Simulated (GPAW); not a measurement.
# Electron bands of MoTe₂

A single layer of MoTe₂ with a hexagonal cell, 3.6 Å from its lowest to its highest nuclei, a = 3.455 Å in the plane. These bands were taken from an LDA calculation by GPAW (a plane-wave cutoff of 450 eV). Dots are the computed points. Zero is the top of the valence band.

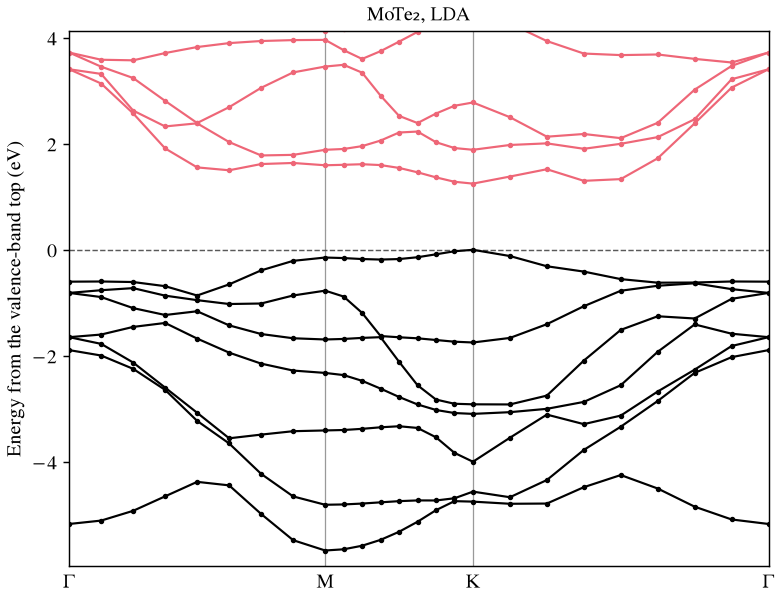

Both band edges lie at K on this path. The gap is 1.25 eV and direct on this path, to within 0.01 eV. The uppermost set of filled bands, seven in number, spans 5.7 eV on these lines. LDA as a rule gives too small a gap, so the measured one is probably larger. Spin–orbit coupling is left out.

```
point  highest filled (eV)  lowest empty (eV)  difference (eV)
    Γ                −0.60               3.41             4.01
    M                −0.15               1.59             1.74
    K                 0.00               1.25             1.25
```

Wall times in the study that this comes from, which may hold more runs than are used here (GPAW, LDA, Te2Mo, 3 atoms, cutoff 450 eV), all on 16 MPI ranks of Arm Neoverse V2, shared host:

| run | k-mesh | wall time |
| --- | --- | --- |
| SCF | 12×12×1 | 6.7 s |
| bands | – | 7.1 s |

Each time is that of one step. Some steps read the files of earlier runs, which need not all be listed here.
